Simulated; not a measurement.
# MgSnC2: what a guessed cell relaxes into, part 2 of 3

Aim: relax a trial structure of MgSnC2 and see where it ends.

DFT PBE, scalar-relativistic, plane waves, PAW. Earlier steps stand in the parts before.

## 3. Coarse relaxation

The input, input.yaml:

```yaml
crystal:
  lattice:
    - [4.49824777, 0.0, 0.0]
    - [0.0, 4.49824777, 0.0]
    - [0.0, 0.0, 4.48496286]
  atoms:
    - { symbol: Mg, position: [0.0, 0.0, 0.0] }
    - { symbol: Mg, position: [0.5, 0.5, 0.5] }
    - { symbol: Sn, position: [0.5, 0.5, 0.0] }
    - { symbol: Sn, position: [0.0, 0.0, 0.5] }
    - { symbol: C, position: [0.15488861, 0.34511139, 0.25] }
    - { symbol: C, position: [0.84511139, 0.65488861, 0.25] }
    - { symbol: C, position: [0.34511139, 0.84511139, 0.75] }
    - { symbol: C, position: [0.65488861, 0.15488861, 0.75] }
basis:
  ecutwfc: 420
kpoints:
  mp_grid: { grid: [4, 4, 4] }
hamiltonian:
  xc: pbe
scf:
  occupations: { method: gaussian, width: 0.1 }
  lower_state_search: "off"
output:
  forces: true
  stress: true
  eigenvalues: true
relax:
  adjacent_minimum: "off"
  f_tol: 0.04
  max_steps: 70
  cell: { stress_tol: 0.4 }
```

Started as:

```console
dft run input.yaml --threads 1 --pin off --max-ram 2560MiB --backend cpu --events-out ev --progress --plain --runs-dir out
```

The program printed:

```text
Warning: RAYON_NUM_THREADS=1 ignored (pool sized by the plan → 1); use --threads N
Engine: dft, aarch64-unknown-linux-gnu
Pseudopotentials: kind: paw
Pseudopotential: Mg, paw, valence charge 10, recommended cutoff 420 eV (normal), Mg.paw
Pseudopotential: Sn, paw, valence charge 14, recommended cutoff 420 eV (normal), Sn.paw
Pseudopotential: C, paw, valence charge 4, recommended cutoff 420 eV (normal), C.paw
Functional definition: PBE
  parameter kappa = 0.804
  parameter beta = 0.06672455060314922
  exchange = pbe_x(kappa = kappa, mu = beta*pi^2/3)
  correlation = pbe_c(beta = beta)
Crystal: 8 atoms, lattice volume = 90.750 Å³
Basis set: ecut = 420 eV, 1791 PW (Γ), exchange–correlation on 64×64×60 points (8 copies of the dense FFT grid, shifted against one another)
Bands: 40, of which v1, the nominal top of the filled ones, is band 32 counted from 1 (31 counted from 0)
Symmetry: 8 space group operations
Space group: P-4n2 (ITA 118), of the structure as read, at distance tolerance 4.5e-5 Å
k-points: 18 of 64 (time reversal used)
Non-local potential: Mg, projectors of the file, l = 0: 3, l = 1: 2, l = 2: 1
Non-local potential: Sn, projectors of the file, l = 0: 2, l = 1: 2, l = 2: 2, l = 3: 2
Non-local potential: C, projectors of the file, l = 0: 2, l = 1: 2, l = 2: 1
PAW form: soft (Blöchl's): semilocal exchange-correlation on the pseudo side does not see the compensation charge
PAW one-centre angular grid: Mg, 110 points (default); XC on 64 Gauss nodes
PAW one-centre angular grid: Sn, 590 points (default); XC on 64 Gauss nodes
PAW one-centre angular grid: C, 110 points (default); XC on 64 Gauss nodes
Initial density: superposition of atomic densities (neutral atoms: chi_scale 0, normalization atom), corrected by the library's trained network
Initial wavefunctions: pseudopotential atomic-orbital guess
Functional: x = pbe(κ = 0.804, μ = 0.2195149727645171), c = pbe(β = 0.06672455060314922)
SCF iter   1: F=—  HF=-16883.450128 eV  |F-HF|=—  |Δ(HF+E_count)|=         —  Δρ=5.36e-3  dr2=2.13e-2  ethr=1.77e-3  ⟨swp⟩=7.6  Hψ=3352  notcnv=0  defer=2
preconditioner: auto → Resta (q_TF=auto, 2.574 Å⁻¹)  ε∞=3.5  [insulator: Δε(μ)=0.454 eV  Ē_g=17.176 eV  σ=0.100 eV  W_gap=1.00  n_scr=26 (ndim 8)  ℏωp=27.0 eV  f_vac=0.009  D(μ)=0.00/eV (n_scr^D=0)  ε∞_Penn≈3.5]
SCF iter   2: F=—  HF=-16883.445383 eV  |F-HF|=—  |Δ(HF+E_count)|=   4.74e-3  Δρ=2.84e-3  dr2=6.24e-3  ethr=3.33e-5  ⟨swp⟩=2.3  Hψ=1193  notcnv=0  defer=2
SCF iter   3: F=—  HF=-16883.444171 eV  |F-HF|=—  |Δ(HF+E_count)|=   1.21e-3  Δρ=3.52e-4  dr2=1.17e-4  ethr=9.75e-6  ⟨swp⟩=2.0  Hψ=920  notcnv=0  defer=2
SCF iter   4: F=—  HF=-16883.444206 eV  |F-HF|=—  |Δ(HF+E_count)|=   3.55e-5  Δρ=1.10e-4  dr2=1.08e-5  ethr=1.82e-7  ⟨swp⟩=2.2  Hψ=1155  notcnv=0  defer=2
SCF iter   5: F=—  HF=-16883.444284 eV  |F-HF|=—  |Δ(HF+E_count)|=   7.77e-5  Δρ=2.06e-5  dr2=4.52e-7  ethr=1.68e-8  ⟨swp⟩=2.3  Hψ=1214  notcnv=0  defer=2
SCF iter   6: F=-16883.444284 eV  HF=-16883.444284 eV  |F-HF|=2.25e-8  |Δ(HF+E_count)|=   2.73e-7  Δρ=5.53e-6  dr2=2.99e-8  ethr=1.56e-10  ⟨swp⟩=10.8  Hψ=3571  notcnv=0
SCF 1 converged in 6 iterations: F = -16883.444284 eV  dr2 = 2.99e-8
relax step   1: F+E_penalty+E_count = -16883.44428419 eV  Δ(F+E_penalty+E_count) = +0.000e0 eV  max|allowed force component| = 2.997e0 eV/Å  Δτ_max = 0.0000 Å  P = +58.354 GPa  Ω = 90.750 Å³  (6 SCF iters, dr2 threshold 1.00e-7 eV, accepted)
Crystal: 8 atoms, lattice volume = 96.411 Å³
Basis set: ecut = 420 eV, 1879 PW (Γ), exchange–correlation on 64×64×60 points (8 copies of the dense FFT grid, shifted against one another)
Initial density: handed on by an earlier stage of this run
Initial wavefunctions: those handed on with the density
iter 1 solved again at ethr=2.60e-4 eV; its pass at ethr=3.10e-3 eV (dr2=1.66e-1 eV) is discarded
SCF iter   1: F=—  HF=-16887.241959 eV  |F-HF|=—  |Δ(HF+E_count)|=         —  Δρ=1.38e-2  dr2=1.68e-1  ethr=2.60e-4  ⟨swp⟩=1.1  Hψ=3703  notcnv=0
preconditioner: auto → Resta (q_TF=auto, 2.548 Å⁻¹)  ε∞=3.4  [insulator: Δε(μ)=0.371 eV  Ē_g=17.019 eV  σ=0.100 eV  W_gap=0.99  n_scr=26 (ndim 8)  ℏωp=26.2 eV  f_vac=0.022  D(μ)=0.02/eV (n_scr^D=0)  ε∞_Penn≈3.4]
SCF iter   2: F=—  HF=-16887.194791 eV  |F-HF|=—  |Δ(HF+E_count)|=   4.72e-2  Δρ=5.75e-3  dr2=2.45e-2  ethr=2.60e-4  ⟨swp⟩=2.0  Hψ=1049  notcnv=0
SCF iter   3: F=—  HF=-16887.188269 eV  |F-HF|=—  |Δ(HF+E_count)|=   6.52e-3  Δρ=1.24e-3  dr2=1.13e-3  ethr=3.83e-5  ⟨swp⟩=2.0  Hψ=932  notcnv=0
SCF iter   4: F=—  HF=-16887.188392 eV  |F-HF|=—  |Δ(HF+E_count)|=   1.23e-4  Δρ=3.25e-4  dr2=9.97e-5  ethr=1.76e-6  ⟨swp⟩=2.0  Hψ=1094  notcnv=0
SCF iter   5: F=—  HF=-16887.188577 eV  |F-HF|=—  |Δ(HF+E_count)|=   1.86e-4  Δρ=7.03e-5  dr2=5.18e-6  ethr=1.56e-7  ⟨swp⟩=2.1  Hψ=1050  notcnv=0
SCF iter   6: F=-16887.188583 eV  HF=-16887.188582 eV  |F-HF|=5.50e-7  |Δ(HF+E_count)|=   4.77e-6  Δρ=2.25e-5  dr2=5.88e-7  ethr=1.25e-9  ⟨swp⟩=7.7  Hψ=3274  notcnv=0
SCF 2 converged in 6 iterations: F = -16887.188583 eV  dr2 = 5.88e-7
relax step   2: F+E_penalty+E_count = -16887.18858277 eV  Δ(F+E_penalty+E_count) = -3.744e0 eV  max|allowed force component| = 2.506e0 eV/Å  Δτ_max = 0.0486 Å  P = +36.230 GPa  Ω = 96.411 Å³  energy of the carried Pulay correction = -1.063e-2 eV  (6 SCF iters, dr2 threshold 8.00e-7 eV, accepted)
Crystal: 8 atoms, lattice volume = 101.018 Å³
Basis set: ecut = 420 eV, 1969 PW (Γ), exchange–correlation on 64×64×60 points (8 copies of the dense FFT grid, shifted against one another)
iter 1 solved again at ethr=3.19e-4 eV; its pass at ethr=3.10e-3 eV (dr2=2.04e-1 eV) is discarded
SCF iter   1: F=—  HF=-16890.278032 eV  |F-HF|=—  |Δ(HF+E_count)|=         —  Δρ=1.71e-2  dr2=2.07e-1  ethr=3.19e-4  ⟨swp⟩=1.1  Hψ=3655  notcnv=0
preconditioner: auto → Resta (q_TF=auto, 2.528 Å⁻¹)  ε∞=3.3  [insulator: Δε(μ)=0.467 eV  Ē_g=16.872 eV  σ=0.100 eV  W_gap=1.00  n_scr=26 (ndim 8)  ℏωp=25.6 eV  f_vac=0.025  D(μ)=0.01/eV (n_scr^D=0)  ε∞_Penn≈3.3]
SCF iter   2: F=—  HF=-16890.222830 eV  |F-HF|=—  |Δ(HF+E_count)|=   5.52e-2  Δρ=8.15e-3  dr2=4.43e-2  ethr=3.19e-4  ⟨swp⟩=2.2  Hψ=1015  notcnv=0
SCF iter   3: F=—  HF=-16890.211189 eV  |F-HF|=—  |Δ(HF+E_count)|=   1.16e-2  Δρ=9.10e-4  dr2=6.68e-4  ethr=6.92e-5  ⟨swp⟩=2.0  Hψ=959  notcnv=0
SCF iter   4: F=—  HF=-16890.211567 eV  |F-HF|=—  |Δ(HF+E_count)|=   3.78e-4  Δρ=2.94e-4  dr2=8.39e-5  ethr=1.04e-6  ⟨swp⟩=2.0  Hψ=1152  notcnv=0
SCF iter   5: F=—  HF=-16890.211575 eV  |F-HF|=—  |Δ(HF+E_count)|=   8.31e-6  Δρ=6.81e-5  dr2=5.82e-6  ethr=1.31e-7  ⟨swp⟩=2.0  Hψ=1140  notcnv=0
SCF iter   6: F=-16890.211580 eV  HF=-16890.211580 eV  |F-HF|=2.33e-7  |Δ(HF+E_count)|=   4.38e-6  Δρ=2.14e-5  dr2=4.35e-7  ethr=1.25e-9  ⟨swp⟩=7.8  Hψ=3238  notcnv=0
SCF 3 converged in 6 iterations: F = -16890.211580 eV  dr2 = 4.35e-7
relax step   3: F+E_penalty+E_count = -16890.21157993 eV  Δ(F+E_penalty+E_count) = -3.023e0 eV  max|allowed force component| = 1.704e0 eV/Å  Δτ_max = 0.0922 Å  P = +21.587 GPa  Ω = 101.018 Å³  energy of the carried Pulay correction = -1.882e-2 eV  (6 SCF iters, dr2 threshold 8.00e-7 eV, accepted)
[... from here on, the SCF cycles and remarks between the steps are left out ...]
relax step   4: F+E_penalty+E_count = -16891.89597050 eV  Δ(F+E_penalty+E_count) = -1.684e0 eV  max|allowed force component| = 1.017e-1 eV/Å  Δτ_max = 0.0981 Å  P = +14.906 GPa  Ω = 105.544 Å³  energy of the carried Pulay correction = -2.650e-2 eV  (6 SCF iters, dr2 threshold 8.00e-7 eV, accepted)
relax step   5: F+E_penalty+E_count = -16892.40880571 eV  Δ(F+E_penalty+E_count) = -5.128e-1 eV  max|allowed force component| = 5.014e-1 eV/Å  Δτ_max = 0.0076 Å  P = -1.832 GPa  Ω = 119.459 Å³  energy of the carried Pulay correction = -4.805e-2 eV  (6 SCF iters, dr2 threshold 8.00e-7 eV, accepted)
relax step   6: F+E_penalty+E_count = -16892.76452598 eV  Δ(F+E_penalty+E_count) = -3.557e-1 eV  max|allowed force component| = 3.758e-1 eV/Å  Δτ_max = 0.0181 Å  P = +0.787 GPa  Ω = 117.722 Å³  energy of the carried Pulay correction = -4.551e-2 eV  (6 SCF iters, dr2 threshold 8.00e-7 eV, accepted)
relax step   7: F+E_penalty+E_count = -16892.83218306 eV  Δ(F+E_penalty+E_count) = -6.766e-2 eV  max|allowed force component| = 6.304e-2 eV/Å  Δτ_max = 0.0204 Å  P = -0.455 GPa  Ω = 117.452 Å³  energy of the carried Pulay correction = -4.511e-2 eV  (5 SCF iters, dr2 threshold 8.00e-7 eV, accepted)
relax step   8: F+E_penalty+E_count = -16892.83509431 eV  Δ(F+E_penalty+E_count) = -2.911e-3 eV  max|allowed force component| = 6.847e-3 eV/Å  Δτ_max = 0.0048 Å  P = +0.103 GPa  Ω = 116.634 Å³  energy of the carried Pulay correction = -4.390e-2 eV  (4 SCF iters, dr2 threshold 8.00e-7 eV, accepted)
relax step   9: F+E_penalty+E_count = -16893.14681657 eV  Δ(F+E_penalty+E_count) = -3.117e-1 eV  max|allowed force component| = 9.947e-3 eV/Å  Δτ_max = 0.0000 Å  P = +2.438 GPa  Ω = 116.634 Å³  stress off target by 5.81e0 GPa  SCF on the basis re-selected at this cell (its energy is not comparable with the rows above)  (6 SCF iters)
relax step  10: F+E_penalty+E_count = -16893.19582834 eV  Δ(F+E_penalty+E_count) = -4.901e-2 eV  max|allowed force component| = 1.189e-2 eV/Å  Δτ_max = 0.0017 Å  P = +0.756 GPa  Ω = 118.846 Å³  energy of the carried Pulay correction = -3.297e-3 eV  (5 SCF iters, dr2 threshold 8.00e-7 eV, accepted)
relax step  11: F+E_penalty+E_count = -16893.19926069 eV  Δ(F+E_penalty+E_count) = -3.432e-3 eV  max|allowed force component| = 1.051e-2 eV/Å  Δτ_max = 0.0000 Å  P = -0.085 GPa  Ω = 119.982 Å³  energy of the carried Pulay correction = -5.130e-3 eV  (5 SCF iters, dr2 threshold 8.00e-7 eV, accepted)
iter 1 solved again at ethr=9.18e-8 eV; its pass at ethr=3.10e-3 eV (dr2=5.88e-5 eV) is discarded
SCF iter   1: F=—  HF=-16893.204674 eV  |F-HF|=—  |Δ(HF+E_count)|=         —  Δρ=1.35e-4  dr2=3.52e-6  ethr=9.18e-8  ⟨swp⟩=3.8  Hψ=5167  notcnv=0
preconditioner: auto → LDOS  [insulator: Δε(μ)=0.141 eV  Ē_g=15.758 eV  σ=0.100 eV  W_gap=0.50  n_scr=28 (ndim 8)  ℏωp=23.5 eV  f_vac=0.027  D(μ)=1.09/eV (n_scr^D=2)  ε∞_Penn≈3.2  β→1.0]
SCF iter   2: F=—  HF=-16893.204773 eV  |F-HF|=—  |Δ(HF+E_count)|=   9.91e-5  Δρ=3.30e-5  dr2=1.75e-6  ethr=5.50e-9  ⟨swp⟩=2.0  Hψ=1151  notcnv=0
SCF iter   3: F=—  HF=-16893.204772 eV  |F-HF|=—  |Δ(HF+E_count)|=   4.91e-7  Δρ=1.16e-5  dr2=2.09e-7  ethr=2.74e-9  ⟨swp⟩=2.1  Hψ=1142  notcnv=0
SCF iter   4: F=-16893.204772 eV  HF=-16893.204772 eV  |F-HF|=3.02e-10  |Δ(HF+E_count)|=   2.44e-9  Δρ=2.06e-6  dr2=3.66e-9  ethr=8.00e-12  ⟨swp⟩=5.2  Hψ=3141  notcnv=0
SCF 12 converged in 4 iterations: F = -16893.204772 eV  dr2 = 3.66e-9
relax step  12: F+E_penalty+E_count = -16893.20477246 eV  Δ(F+E_penalty+E_count) = -5.512e-3 eV  max|allowed force component| = 1.014e-2 eV/Å  Δτ_max = 0.0000 Å  P = -0.086 GPa  Ω = 119.982 Å³  stress off target by 9.06e-2 GPa  SCF on the basis re-selected at this cell (its energy is not comparable with the rows above)  (4 SCF iters)
basis re-selected at this cell: Δ(F+E_penalty+E_count) = -5.512e-3 eV, ΔP = -0.002 GPa vs the last step (what re-selecting the basis moved, of the pressure what is left beyond the Pulay correction that the steps carried, after the strain that the cell walked since its last selection, with what the two solves' SCF thresholds leave and, on support functions, any second-order correction that the steps lacked; it is no measure of the basis error at this ecutwfc). This SCF's stress stands 9.06e-2 GPa from its target on what of the cell is left free (relax.cell.stress_tol is 4.00e-1 GPa) and its largest allowed force component is 1.01e-2 eV/Å (relax.f_tol is 4.00e-2 eV/Å): within both
SCF converged after 4 iterations
Free energy (F): -16893.204772 eV
Harris-Foulkes:  -16893.204772 eV  (|F-HF|=3.02e-10)
Internal energy: -16893.199317 eV  (E = F + TS)
E sigma→0 (E₀):  -16893.202045 eV
Entropy (-TS):   -0.005455 eV (-0.682 meV/atom)
Fermi energy:    9.975348 eV
--- Per-component energies (eV) ---
  E_band       = -799.175433
  E_kinetic    = 872.802128
  E_local      = -5262.648434  (includes V_loc(G=0)·N_el)
  E_nonlocal   = 234.263464
  E_hartree    = 2326.867699
  E_xc         = -1013.083542
  E_vxc        = -502.602225  (∫ρ·V_xc dr)
  E_paw        = -9255.201712  (= ΣΔE_a)
  E_vpaw       = -794.728032  (= ΣTr[D̂ρ^β])
  E_aug_tail   = 0.000029  (compensation charges beyond the density's cutoff)
  E_ewald      = -4796.198950
  E_smearing   = -0.005455  (= −TS)
  E_closure    = 0.000000  (closes the sum)
  Σ components = -16893.204772   (vs F -16893.204772, Δ=0.00e0)
--- Forces (eV/Å), atoms counted from 1 ---
  atom   1  Mg     0.00000000    -0.00000000    -0.00000000
  atom   2  Mg     0.00000000    -0.00000000     0.00000000
  atom   3  Sn    -0.00000000     0.00000000     0.00000000
  atom   4  Sn    -0.00000000     0.00000000     0.00000000
  atom   5  C     -0.01013554     0.01013554    -0.00000000
  atom   6  C      0.01013554    -0.01013554    -0.00000000
  atom   7  C      0.01013554     0.01013554    -0.00000000
  atom   8  C     -0.01013554    -0.01013554     0.00000000
  max |Σ_I F_I| component: 5.97e-16 eV/Å
--- Stress (GPa, compression-positive) ---
       -0.084213      -0.000000      -0.000000
       -0.000000      -0.084213      -0.000000
       -0.000000      -0.000000      -0.090593
  P = ⅓ Tr σ = -0.0863 GPa (-0.863 kbar)
--- Band table (eV; the first three rows and the last of 18) ---
  k-point 0: bands = ["-65.9403", "-65.9403", "-32.6990", "-32.6990", "-32.6985", "-32.6985", "-32.6958", "-32.6950", "-12.1761", "-12.1524", "-12.1511", "-12.1511", "-12.1320", "-12.1207", "-12.1207", "-12.1182", "-12.1164", "-12.1027", "-5.1900", "-3.9616", "0.8901", "1.7990", "1.7990", "2.3812", "4.5754", "5.4396", "5.4396", "5.7222", "6.1763", "7.3073", "8.4195", "8.4195", "9.9467", "11.0006", "12.8008", "12.8008", "13.0728", "13.3951", "14.6706", "14.6706"]
  k-point 1: bands = ["-65.9403", "-65.9403", "-32.6989", "-32.6989", "-32.6986", "-32.6986", "-32.6958", "-32.6952", "-12.1727", "-12.1560", "-12.1472", "-12.1472", "-12.1300", "-12.1246", "-12.1246", "-12.1203", "-12.1133", "-12.1036", "-5.0421", "-4.1845", "1.1300", "1.8482", "1.8482", "2.1647", "4.7361", "5.2283", "5.2283", "5.9508", "5.9787", "6.9120", "8.6583", "8.6583", "10.4442", "11.2699", "12.6969", "12.6969", "12.7811", "13.7944", "14.5617", "14.5617"]
  k-point 2: bands = ["-65.9403", "-65.9403", "-32.6988", "-32.6988", "-32.6987", "-32.6987", "-32.6955", "-32.6955", "-12.1645", "-12.1645", "-12.1408", "-12.1408", "-12.1311", "-12.1311", "-12.1252", "-12.1252", "-12.1073", "-12.1073", "-4.6487", "-4.6487", "1.6583", "1.6583", "1.9006", "1.9006", "5.0344", "5.0344", "5.2671", "5.2671", "6.4654", "6.4654", "8.8876", "8.8876", "11.2537", "11.2537", "12.4681", "12.4681", "12.8537", "12.8537", "15.1055", "15.1055"]
  k-point 17: bands = ["-65.9403", "-65.9403", "-32.6990", "-32.6990", "-32.6989", "-32.6989", "-32.6956", "-32.6954", "-12.1582", "-12.1582", "-12.1534", "-12.1446", "-12.1315", "-12.1315", "-12.1259", "-12.1241", "-12.1036", "-12.1020", "-3.9649", "-3.9649", "-0.8691", "0.5490", "0.8163", "3.1959", "3.7630", "3.7630", "6.1787", "6.1787", "8.3290", "8.6842", "9.0695", "10.3829", "10.3829", "11.1415", "11.1415", "12.9038", "12.9038", "13.0178", "13.9335", "14.0477"]
--- Relaxed structure (10 steps of the walk, 10 accepted, 2 SCFs on fresh bases) ---
  F+E_penalty+E_count = -16893.20477246 eV   max|allowed force component| = 1.014e-2 eV/Å   (the final SCF, on the basis selected at the relaxed cell)
  cell:  # Å, volume = 119.9818 Å³
    - [4.543662482378272, 1.5181658644484525e-33, -9.349973895333327e-33]
    - [-2.409787086426115e-35, 4.543662482378272, 0.0]
    - [-9.32236012925084e-33, 0.0, 5.811698391290136]
  atoms:
    - { symbol: Mg, position: [1.0846245083971271e-19, 4.338498033588539e-19, -2.801290448498521e-35] }
    - { symbol: Mg, position: [0.5, 0.5, 0.5000000000000001] }
    - { symbol: Sn, position: [0.5, 0.5, -4.948387319203984e-35] }
    - { symbol: Sn, position: [1.084624508397147e-19, 4.338498033588548e-19, 0.5000000000000001] }
    - { symbol: C, position: [0.11697398037512023, 0.38302601962487975, 0.25000000000000006] }
    - { symbol: C, position: [0.8830260196248799, 0.6169739803751203, 0.25000000000000006] }
    - { symbol: C, position: [0.38302601962487975, 0.8830260196248799, 0.7500000000000002] }
    - { symbol: C, position: [0.6169739803751203, 0.11697398037512023, 0.7500000000000002] }
```

It took 2.3 min on 1 thread of Arm Neoverse N1, shared host; peak memory 0.37 GiB.

The steps of the relaxation:

```csv
step,energy from step 1 (eV/cell),largest force component (eV/Å),pressure (GPa),volume (Å³)
1,0.0000,2.9968,58.35,90.75
2,-3.7443,2.5056,36.23,96.41
3,-6.7673,1.7035,21.59,101.02
4,-8.4517,0.1017,14.91,105.54
5,-8.9645,0.5014,-1.83,119.46
6,-9.3202,0.3758,0.79,117.72
7,-9.3879,0.0630,-0.46,117.45
8,-9.3908,0.0068,0.10,116.63
9,-9.7025,0.0099,2.44,116.63
10,-9.7515,0.0119,0.76,118.85
11,-9.7550,0.0105,-0.08,119.98
12,-9.7605,0.0101,-0.09,119.98
```

Step 1 is the start. Steps 9, 12 each repeat the geometry before them on a plane-wave basis chosen anew, so the energy can jump there without any move.

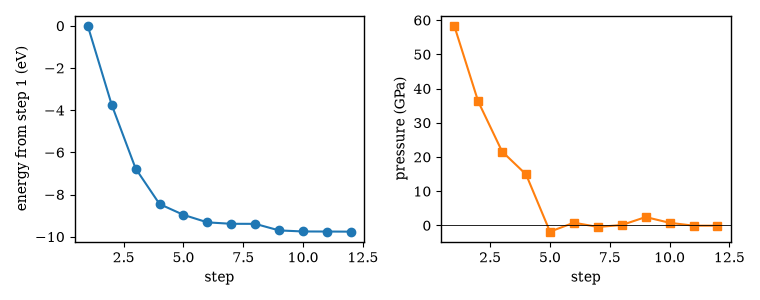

Energy and pressure along the relaxation.

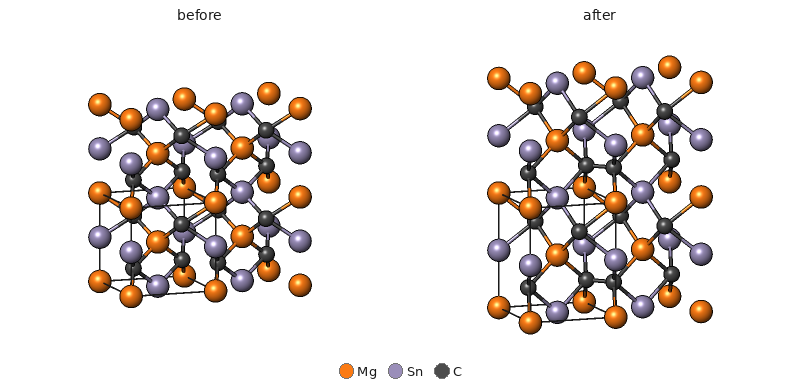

The structure before (left) and after (right) the relaxation, drawn at the same scale.

|  | before | after | change |
| --- | --- | --- | --- |
| a (Å) | 4.498 | 4.544 | +1.0 % |
| b (Å) | 4.498 | 4.544 | +1.0 % |
| c (Å) | 4.485 | 5.812 | +29.6 % |
| volume (Å³/atom) | 11.34 | 15.00 | +32.2 % |
| shortest distance (Å) | 1.971 | 1.503 | -23.7 % |
| space group (0.01 Å) | P-4n2 | P-4n2 | same |

The run keeps the 8 symmetry operations of the start, so it could not have lowered the symmetry.

[end of part 2 of 3]
